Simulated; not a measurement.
Consider Ge5H2 (hydrogen-terminated (110) film, 5 layers).

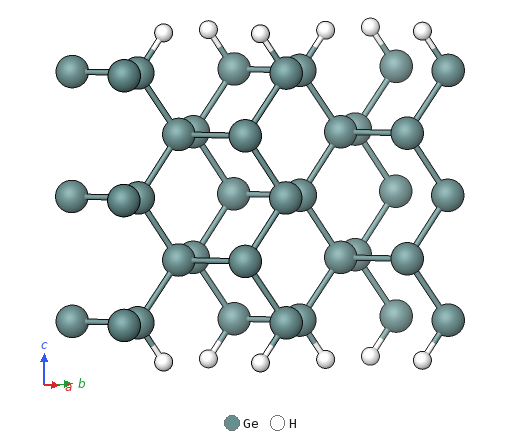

The structure (germanium teal, hydrogen white). 1×2×1 cells are drawn. Some periodic images of atoms are drawn too.

The cell holds 14 atoms: 10 Ge and 4 H. Its edges and angles: a = 4.001 Å, b = 5.658 Å, c = 44.200 Å, α = 90.0°, β = 90.0°, γ = 90.0°. It derives from Ge. Vacuum lies along c.

```
Ge H
1.0
     4.00081    0.00000    0.00000
     0.00000    5.65800    0.00000
     0.00000    0.00000   44.20000
Ge H
10 4
Direct
  0.00000 0.00294 0.41008
  0.00000 0.75003 0.45478
  0.50000 0.49997 0.45478
  0.50000 0.24706 0.41008
  0.00000 0.99978 0.50000
  0.00000 0.75003 0.54522
  0.50000 0.49997 0.54522
  0.50000 0.25022 0.50000
  0.00000 0.00294 0.58992
  0.50000 0.24706 0.58992
  0.00000 0.84368 0.38149
  0.50000 0.40632 0.38149
  0.00000 0.84368 0.61851
  0.50000 0.40632 0.61851
```

The structure was relaxed with PBEsol (ions only). The runs that relaxed it are not among those shown.

Gaps computed with an electronic-structure code without a self-energy: PBEsol 0.68 eV, PBEsol+SOC 0.67 eV and HSE06 1.40 eV.

Question: Estimate the G0W0@PBEsol gap with 4×4×1 mesh, 1475 empty bands, screening to 75 eV, PAW set soft_1 files.

About 1.46 eV: on its mesh the run moves the gap from 0.67 eV by +0.79 eV. Among the scalar-relativistic levels given, HSE06 is nearest (−0.06 eV). Bands and cutoff are finite, so the gap is not at the basis limit. The miss can reach some tenths of an eV and take either sign; the mesh is an error of its own. In a film the band edges may be surface states, so its gap need not approach the bulk's. At these cutoffs the gaps of films stand short of the band limit, often by tenths of an eV, while the trend with thickness is less touched. In a film the band edges may be surface states, so its gap need not approach the bulk's. At these cutoffs the gaps of films stand short of the band limit, often by tenths of an eV, while the trend with thickness is less touched. The mesh in the plane is coarse for a sheet; gap and any exciton binding can still move on denser ones. The many-body steps are scalar-relativistic: spin-orbit coupling is not in them.

Wall times in the study that this comes from, which may hold more runs than are used here (Ge5H2, 14 atoms, cutoff 420 eV), all on 1 × NVIDIA H100 80GB HBM3 (shared by up to 6 runs) with 3 threads of AMD EPYC 7R13 (Zen 3), shared host:

| run | level | k-mesh | empty bands | screening cutoff | frequencies | wall time |
| --- | --- | --- | --- | --- | --- | --- |
| SCF and bands | PBEsol | 6×4×1 | – | – | – | 14 s |
| G0W0 | PBEsol | 4×4×1 | 1475 | 75 eV | contour deformation | 1.9 min |
| SCF and bands | HSE06 | 6×4×1 | – | – | – | 2 min |
| SCF and bands | PBEsol, spin-orbit | 6×4×1 | – | – | – | 19 s |

[Paths, hosts, dates, memory and timing lines, banners, echoed tables and standing remarks are left out of the program output.]

[Logs are printed without paths, hosts, clocks, repeated set-up lines and the standing remarks that a program may print on its own settings, such as how far it seeks lower states.]

[Runs of the session that timed out or met a known fault of the program may be left out.]

[Cells called generated may have been cut or substituted from an entry of the Crystallography Open Database or the Materials Project.]

[Hosts, paths, dates, database ids (printed as entryN), source tags and the programs' standing remarks are cut or masked in the printed files.]
